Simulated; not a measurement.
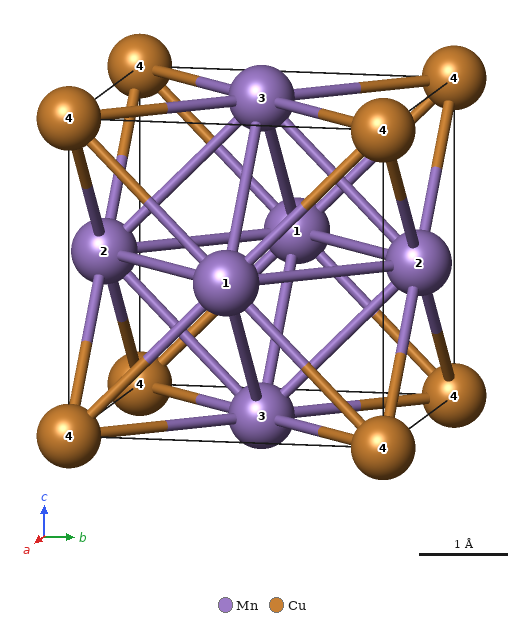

**Figure 1.** The input geometry (ball-and-stick view of the cell of the calculation, seen slightly off an axis; atoms are numbered from 1 in the order of the input). Near neighbours in the crystal (not all of them lie inside the picture): Mn has 4 Cu at 2.62 Å and 8 Mn at 2.62 Å; Cu has 12 Mn at 2.62 Å.

# Single-point calculation, with input and output: Mn$_{3}$Cu

System: Mn$_{3}$Cu (Pm-3m, 4 atoms in the cell).
Method: DFT PBE, scalar-relativistic, plane waves, PAW, spin-polarised.

The structure was made by swapping elements on the sites of another compound; it need not be a known phase. It belongs to a series of runs on one base structure; here: Cu3Au (L1_2) type (Pm-3m, No. 221). Figures and captions count atoms from 1; the log counts them from 0 in places.

Input:
```yaml
crystal:
  lattice:
    - [3.7006448473, 0.0, 0.0]
    - [0.0, 3.7006448473, 0.0]
    - [0.0, 0.0, 3.7006448473]
  atoms:
    - { symbol: Mn, position: [0.0, 0.5, 0.5], spin: 4.0 }
    - { symbol: Mn, position: [0.5, 0.0, 0.5], spin: 4.0 }
    - { symbol: Mn, position: [0.5, 0.5, 0.0], spin: 4.0 }
    - { symbol: Cu, position: [0.0, 0.0, 0.0] }
basis:
  ecutwfc: 420
kpoints:
  mp_grid: { grid: [6, 6, 6] }
hamiltonian:
  xc: pbe
scf:
  occupations: { method: gaussian, width: 0.1 }
  lower_state_search: "off"
output:
  forces: true
  stress: true
  eigenvalues: true
  populations: true
magnetization:
  spin_polarized: true
```

Run on 1 thread of Intel Xeon @ 2.90GHz (Ice Lake), 192 GiB of memory available, shared host.

Launch command:
```bash
dft run input.yaml --threads 1 --pin off --max-ram 2560MiB --backend cpu --events-out ev --progress --plain --runs-dir out
```

The program's output:
```
Engine: dft, x86_64-unknown-linux-gnu
Pseudopotentials: kind: paw
Pseudopotential: Mn, paw, valence charge 15, recommended cutoff 420 eV (normal), Mn.paw
Pseudopotential: Cu, paw, valence charge 19, recommended cutoff 420 eV (normal), Cu.paw
Functional definition: PBE
  parameter kappa = 0.804
  parameter beta = 0.06672455060314922
  exchange = pbe_x(kappa = kappa, mu = beta*pi^2/3)
  correlation = pbe_c(beta = beta)
Crystal: 4 atoms, lattice volume = 50.679 Å³
Basis set: ecut = 420 eV, 1021 PW (Γ), exchange–correlation on 50×50×50 points (8 copies of the dense FFT grid, shifted against one another)
Bands: 46, of which v1, the nominal top of the filled ones, is band 32 counted from 1 (31 counted from 0)
Symmetry: 48 space group operations
Space group: Pm-3m (ITA 221), of the structure as read, at distance tolerance 3.7e-5 Å
Magnetic group: BNS 221.92 (UNI 1594), of the structure as read, at distance tolerance 3.7e-5 Å
k-points: 20 of 216
Non-local potential: Mn, projectors of the file, l = 0: 3, l = 1: 2, l = 2: 3, l = 3: 1
Non-local potential: Cu, projectors of the file, l = 0: 3, l = 1: 2, l = 2: 3, l = 3: 1
PAW form: soft (Blöchl's): semilocal exchange-correlation on the pseudo side does not see the compensation charge
PAW one-centre angular grid: Mn, 590 points (default); XC on 64 Gauss nodes
PAW one-centre angular grid: Cu, 590 points (default); XC on 64 Gauss nodes
Initial density: superposition of atomic densities (chi_scale 0.1, normalization cell)
Starting moments: Σ|m| = 12 μB on 3 of 4 sites
Initial wavefunctions: pseudopotential atomic-orbital guess
Functional: x = pbe(κ = 0.804, μ = 0.2195149727645171), c = pbe(β = 0.06672455060314922)
SCF iter   1: F=—  HF=-18328.603762 eV  |F-HF|=—  |Δ(HF+E_count)|=         —  Δρ=4.37e-1 (↑4.12e-1 ↓4.37e-1)  dr2=3.12e2  dr2_m=5.04e0  M=6.826 μB ∫|m|=7.769 μB  β_m=0.30  ethr=3.10e-3  ⟨swp⟩=5.2  Hψ=5884  notcnv=0  defer=13
preconditioner: auto → Kerker (q_TF=auto, 2.836 Å⁻¹)  [metal: Δε(μ)=0.009 eV  Ē_g=8.107 eV  σ=0.100 eV  W_gap=0.05  n_scr=18 (ndim 8)  ℏωp=29.5 eV  f_vac=0.000  D(μ)=12.49/eV (n_scr^D=250)]
spin=Collinear: Kerker preconditioning applied to the charge; magnetization (m = ρ↑ − ρ↓) channel mixes plain (no charge-response kernel on spin).
SCF iter   2: F=—  HF=-18340.205205 eV  |F-HF|=—  |Δ(HF+E_count)|=    1.16e1  Δρ=2.76e-1 (↑2.76e-1 ↓1.91e-1)  dr2=5.61e1  dr2_m=4.40e0  M=8.402 μB ∫|m|=8.636 μB  β_m=0.30  ethr=3.10e-3  ⟨swp⟩=4.0  Hψ=6436  notcnv=0  defer=169
SCF iter   3: F=—  HF=-18322.190420 eV  |F-HF|=—  |Δ(HF+E_count)|=    1.80e1  Δρ=1.46e-1 (↑1.46e-1 ↓9.41e-2)  dr2=1.39e1  dr2_m=1.88e0  M=9.202 μB ∫|m|=9.467 μB  β_m=0.30  ethr=3.10e-3  ⟨swp⟩=3.0  Hψ=4822  notcnv=0  defer=179
SCF iter   4: F=—  HF=-18319.723253 eV  |F-HF|=—  |Δ(HF+E_count)|=    2.47e0  Δρ=5.05e-2 (↑3.45e-2 ↓5.05e-2)  dr2=2.25e-1  dr2_m=8.03e-1  M=9.939 μB ∫|m|=10.239 μB  β_m=0.30  ethr=3.10e-3  ⟨swp⟩=3.2  Hψ=4613  notcnv=0  defer=173
SCF iter   5: F=—  HF=-18319.842622 eV  |F-HF|=—  |Δ(HF+E_count)|=   1.19e-1  Δρ=4.97e-2 (↑4.97e-2 ↓3.47e-2)  dr2=3.57e-1  dr2_m=7.31e-1  M=9.480 μB ∫|m|=9.806 μB  β_m=0.30  ethr=3.51e-4  ⟨swp⟩=2.0  Hψ=3665  notcnv=0  defer=180
Mixer restart at iter 5: flushing history
spin-set hold released at iteration 5 (the charge has settled, or the pull on large starting moments outlasts its swing): the magnetisation degrees of freedom join the quasi-Newton model from the next iteration; the mixer history was flushed
SCF iter   6: F=—  HF=-18319.941766 eV  |F-HF|=—  |Δ(HF+E_count)|=   9.91e-2  Δρ=3.66e-2 (↑3.66e-2 ↓3.29e-2)  dr2=3.09e-2  dr2_m=5.53e-1  M=9.231 μB ∫|m|=9.580 μB  β_m=0.65  ethr=3.51e-4  ⟨swp⟩=2.0  Hψ=3038  notcnv=0  defer=171
SCF iter   7: F=—  HF=-18320.364128 eV  |F-HF|=—  |Δ(HF+E_count)|=   4.22e-1  Δρ=4.52e-2 (↑4.52e-2 ↓3.89e-2)  dr2=1.43e0  dr2_m=3.44e-1  M=8.339 μB ∫|m|=8.728 μB  β_m=0.18  ethr=4.82e-5  ⟨swp⟩=3.1  Hψ=3870  notcnv=0  defer=171  recentre
SCF iter   8: F=—  HF=-18320.093392 eV  |F-HF|=—  |Δ(HF+E_count)|=   2.71e-1  Δρ=2.77e-2 (↑2.74e-2 ↓2.77e-2)  dr2=1.27e-2  dr2_m=3.49e-1  M=8.610 μB ∫|m|=8.988 μB  β_m=0.12  ethr=4.82e-5  ⟨swp⟩=2.9  Hψ=4238  notcnv=0  defer=177
SCF iter   9: F=—  HF=-18320.211411 eV  |F-HF|=—  |Δ(HF+E_count)|=   1.18e-1  Δρ=1.38e-2 (↑1.33e-2 ↓1.38e-2)  dr2=2.64e-3  dr2_m=8.43e-2  M=8.042 μB ∫|m|=8.440 μB  β_m=0.37  ethr=1.98e-5  ⟨swp⟩=2.0  Hψ=3438  notcnv=0  defer=179
SCF iter  10: F=—  HF=-18320.253961 eV  |F-HF|=—  |Δ(HF+E_count)|=   4.25e-2  Δρ=3.68e-3 (↑3.68e-3 ↓2.34e-3)  dr2=4.59e-3  dr2_m=2.44e-3  M=7.312 μB ∫|m|=7.687 μB  β_m=0.52  ethr=4.12e-6  ⟨swp⟩=2.5  Hψ=3434  notcnv=0  defer=179
SCF iter  11: F=—  HF=-18320.259459 eV  |F-HF|=—  |Δ(HF+E_count)|=   5.50e-3  Δρ=1.23e-3 (↑1.23e-3 ↓7.54e-4)  dr2=5.34e-4  dr2_m=2.34e-4  M=7.329 μB ∫|m|=7.689 μB  β_m=0.54  ethr=4.12e-6  ⟨swp⟩=2.0  Hψ=3314  notcnv=0  defer=179
SCF iter  12: F=—  HF=-18320.259644 eV  |F-HF|=—  |Δ(HF+E_count)|=   1.86e-4  Δρ=3.75e-4 (↑3.36e-4 ↓3.75e-4)  dr2=6.61e-5  dr2_m=3.29e-5  M=7.319 μB ∫|m|=7.673 μB  β_m=0.63  ethr=8.35e-7  ⟨swp⟩=2.4  Hψ=2692  notcnv=0  defer=179
SCF iter  13: F=—  HF=-18320.259692 eV  |F-HF|=—  |Δ(HF+E_count)|=   4.81e-5  Δρ=1.77e-4 (↑1.77e-4 ↓1.39e-4)  dr2=1.05e-5  dr2_m=6.43e-6  M=7.315 μB ∫|m|=7.666 μB  β_m=0.82  ethr=1.03e-7  ⟨swp⟩=2.0  Hψ=2241  notcnv=0  defer=179
SCF iter  14: F=—  HF=-18320.259698 eV  |F-HF|=—  |Δ(HF+E_count)|=   5.44e-6  Δρ=1.38e-4 (↑8.00e-5 ↓1.38e-4)  dr2=9.84e-6  dr2_m=2.40e-6  M=7.310 μB ∫|m|=7.659 μB  β_m=0.91  ethr=1.64e-8  ⟨swp⟩=2.0  Hψ=2453  notcnv=0  defer=179
SCF iter  15: F=—  HF=-18320.259697 eV  |F-HF|=—  |Δ(HF+E_count)|=   9.90e-8  Δρ=6.35e-5 (↑6.35e-5 ↓3.18e-5)  dr2=7.94e-7  dr2_m=9.31e-7  M=7.311 μB ∫|m|=7.661 μB  β_m=0.86  ethr=1.54e-8  ⟨swp⟩=2.0  Hψ=1972  notcnv=0  defer=179
SCF iter  16: F=—  HF=-18320.259698 eV  |F-HF|=—  |Δ(HF+E_count)|=   2.57e-7  Δρ=1.21e-5 (↑1.11e-5 ↓1.21e-5)  dr2=1.57e-7  dr2_m=4.71e-9  M=7.313 μB ∫|m|=7.663 μB  β_m=0.82  ethr=1.24e-9  ⟨swp⟩=2.0  Hψ=2434  notcnv=0  defer=179
SCF iter  17: F=-18320.259698 eV  HF=-18320.259698 eV  |F-HF|=2.90e-9  |Δ(HF+E_count)|=   2.33e-8  Δρ=2.01e-6 (↑1.83e-6 ↓2.01e-6)  dr2=4.41e-9  dr2_m=3.96e-10  M=7.313 μB ∫|m|=7.663 μB  ethr=1.56e-10  ⟨swp⟩=9.4  Hψ=7211  notcnv=0
SCF 1 converged in 17 iterations: F = -18320.259698 eV  dr2 = 4.41e-9
  greatest PAW one-centre occupation: 1.000 electrons in one spin orbital (limit 2), on the Mn atom at site 2 (counted from 0), in its partial waves of l = 1
```

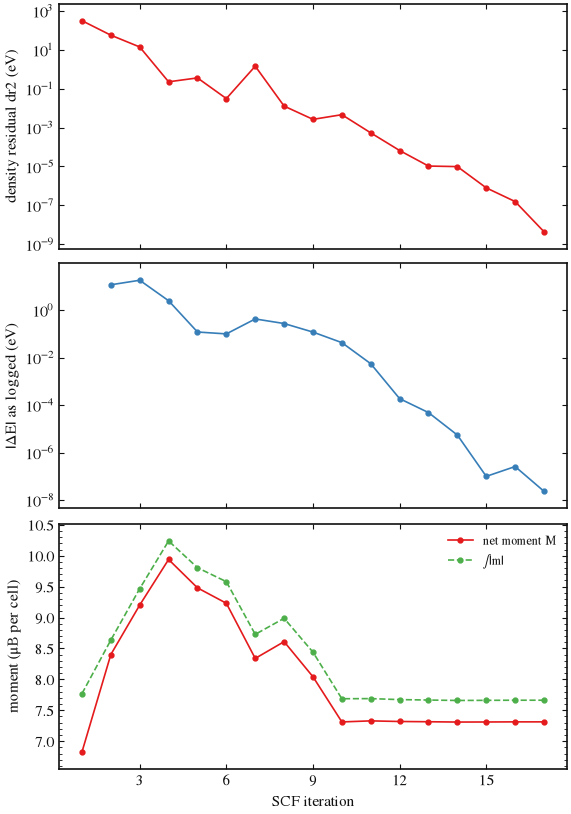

**Figure 2.** Convergence of the self-consistent field: density residual dr2, size of the energy change and magnetic moment against the SCF iteration. The residual comes down, with one marked jump up, by a factor of about 50, at step 7. The net moment goes from 6.8 to 7.3 μB per cell, with excursions between 6.8 and 9.9 on the way.

```
SCF converged after 17 iterations
Magnetization: 7.3132 μB (35.6566 up, 28.3434 down)
Absolute magnetization: 7.6668 μB (∫|ρ↑−ρ↓|, with the PAW one-centre terms)
Spin contamination: 0.1533 ħ² per cell (⟨S²⟩ above its minimum at these occupations)
Per-site moments (μB) at R_I (Å): [(2.379318622395776, 1.0794098148441653), (2.379318622395776, 1.0794098148441653), (2.3793186223957763, 1.0794098148441653), (0.09019024477096199, 1.0794098148441653)]
Free energy (F): -18320.259698 eV
Harris-Foulkes:  -18320.259698 eV  (|F-HF|=2.90e-9)
Internal energy: -18320.235988 eV  (E = F + TS)
E sigma→0 (E₀):  -18320.247843 eV
Entropy (-TS):   -0.023710 eV (-5.927 meV/atom)
Fermi energy:    16.427774 eV
--- Per-component energies (eV) ---
  E_band       = -995.627579
  E_kinetic    = 1210.820266
  E_local      = -9506.189746  (includes V_loc(G=0)·N_el)
  E_nonlocal   = 1110.912446
  E_hartree    = 4039.329747
  E_xc         = -430.526436
  E_vxc        = -552.005344  (∫ρ·V_xc dr)
  E_paw        = -5557.738528  (= ΣΔE_a)
  E_vpaw       = -1337.830760  (= ΣTr[D̂ρ^β])
  E_aug_tail   = 0.000211  (compensation charges beyond the density's cutoff)
  E_ewald      = -9186.843949
  E_smearing   = -0.023710  (= −TS)
  E_closure    = 0.000000  (closes the sum)
  Σ components = -18320.259698   (vs F -18320.259698, Δ=0.00e0)
--- Forces (eV/Å), atoms counted from 1 ---
  atom   1  Mn     0.00000000     0.00000000     0.00000000
  atom   2  Mn    -0.00000000    -0.00000000     0.00000000
  atom   3  Mn     0.00000000    -0.00000000    -0.00000000
  atom   4  Cu    -0.00000000     0.00000000    -0.00000000
  max |Σ_I F_I| component: 1.07e-28 eV/Å
--- Stress (GPa, compression-positive) ---
       -6.103273      -0.000000       0.000000
        0.000000      -6.103273       0.000000
        0.000000       0.000000      -6.103273
  P = ⅓ Tr σ = -6.1033 GPa (-61.033 kbar)
--- Band table (eV; the first three rows and the last of 40) ---
  k-point 0 ↑: bands = ["-96.4383", "-63.6241", "-63.5470", "-63.5470", "-53.7830", "-53.7830", "-53.7830", "-32.4671", "-32.4671", "-32.4671", "-32.3385", "-32.3385", "-32.3385", "-32.1333", "-32.1333", "-32.1333", "8.2266", "11.8317", "11.8317", "11.8546", "12.4092", "12.4092", "12.4092", "14.2597", "14.2597", "14.2597", "14.9218", "14.9218", "16.1010", "16.1010", "16.1010", "16.2975", "16.2975", "16.7301", "17.3308", "17.3308", "17.3308", "18.7201", "18.7201", "18.7201", "24.9549", "25.5919", "25.5919", "29.2793", "29.2793", "29.2793"]
  k-point 1 ↑: bands = ["-96.4383", "-63.6195", "-63.5515", "-63.5469", "-53.7830", "-53.7829", "-53.7829", "-32.4568", "-32.4568", "-32.4522", "-32.3418", "-32.3418", "-32.3396", "-32.1509", "-32.1405", "-32.1405", "8.5600", "11.8816", "11.9909", "12.0431", "12.5045", "12.5252", "12.5252", "14.1629", "14.3238", "14.3238", "14.7621", "14.9676", "15.6721", "15.6721", "16.0757", "16.1007", "16.2666", "16.5829", "16.7770", "16.7770", "17.3312", "17.4369", "19.8169", "19.8169", "25.1909", "25.6039", "27.2583", "28.3955", "28.3955", "28.4108"]
  k-point 2 ↑: bands = ["-96.4383", "-63.6077", "-63.5632", "-63.5468", "-53.7831", "-53.7829", "-53.7829", "-32.4317", "-32.4317", "-32.4154", "-32.3522", "-32.3522", "-32.3416", "-32.1932", "-32.1557", "-32.1557", "9.5053", "11.7754", "12.3469", "12.5223", "12.7455", "12.8565", "12.8565", "13.9152", "14.2385", "14.2743", "14.2743", "15.1030", "15.1030", "15.1130", "15.5170", "15.8475", "16.0293", "16.0664", "16.1570", "16.1570", "16.3305", "17.3319", "21.7030", "21.7030", "25.4327", "25.6457", "26.1750", "26.1750", "27.0151", "28.2576"]
  k-point 19 ↓: bands = ["-96.1991", "-60.9350", "-60.9350", "-60.9350", "-53.5546", "-53.5546", "-53.5546", "-30.0810", "-29.8372", "-29.8372", "-29.8372", "-29.6705", "-29.6705", "-29.5634", "-29.5634", "-29.5634", "12.5168", "12.5168", "12.5168", "12.5733", "13.7667", "13.7667", "15.2776", "15.2776", "15.2776", "16.3289", "16.3289", "16.3289", "16.8254", "16.8254", "16.8254", "16.8593", "18.3812", "18.3812", "18.3812", "18.6107", "18.6107", "19.3363", "19.3363", "19.3363", "22.8337", "24.0212", "24.0212", "24.0212", "35.6255", "35.7044"]
--- Löwdin populations: 4 sites ---
  site symbol       q [e]    m [muB]
     0     Mn     14.8294     2.4806
     1     Mn     14.8294     2.4806
     2     Mn     14.8294     2.4806
     3     Cu     18.6698     0.0605
  spilling = 0.013159 (of n_electrons = 64.000000)
```

File populations.tsv:
```
# site	symbol	l	j	q_up	q_dn
# orbitals = lowdin
# n_electrons = 64.000000
# spilling = 0.013159
0	Mn	0_3S	-	0.999287	0.999374
0	Mn	0_4S	-	0.440449	0.475521
0	Mn	1_3P	-	2.998571	2.997756
0	Mn	2_3D	-	4.216670	1.701735
1	Mn	0_3S	-	0.999287	0.999374
1	Mn	0_4S	-	0.440449	0.475521
1	Mn	1_3P	-	2.998571	2.997756
1	Mn	2_3D	-	4.216670	1.701735
2	Mn	0_3S	-	0.999287	0.999374
2	Mn	0_4S	-	0.440449	0.475521
2	Mn	1_3P	-	2.998571	2.997756
2	Mn	2_3D	-	4.216670	1.701735
3	Cu	0_3S	-	0.997722	0.997698
3	Cu	0_4S	-	0.468423	0.557080
3	Cu	1_3P	-	2.999288	2.999043
3	Cu	2_3D	-	4.899678	4.750824
```

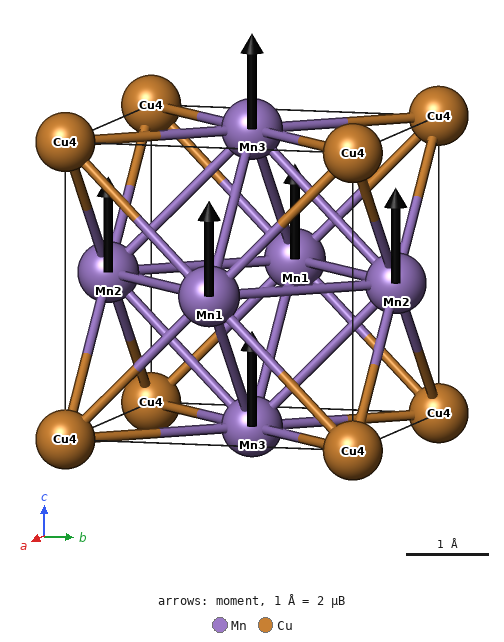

**Figure 3.** Magnetic moments of the sites as black arrows (ball-and-stick view of the cell of the calculation, seen slightly off an axis; atoms are numbered from 1 in the order of the input); small moments hardly show. The run is collinear, so the axis drawn is arbitrary. Site moments: all 3 Mn atoms (2.38 μB); Cu4 (0.09 μB). They are counted near the atoms and needn't add up to the moment of the cell.

Results in brief:

| quantity | value |
| --- | --- |
| outcome | converged |
| space group (tolerance 0.01 Å) | Pm-3m (221) |
| electrons treated | 64 |
| free energy | −18320.2597 eV |
| Fermi energy | 16.428 eV |
| gap on the k-point mesh | none (metallic) |
| net moment of the cell | 7.31 μB |
| integrated absolute moment | 7.67 μB |
| pressure | −6.10 GPa |
| largest force (length of the vector) | under 0.001 eV/Å |
| wall time | 10 s |
| peak memory | 0.43 GiB |

Remarks:

The cell is under a tension of 6.1 GPa at this level, so it is not at its equilibrium volume.
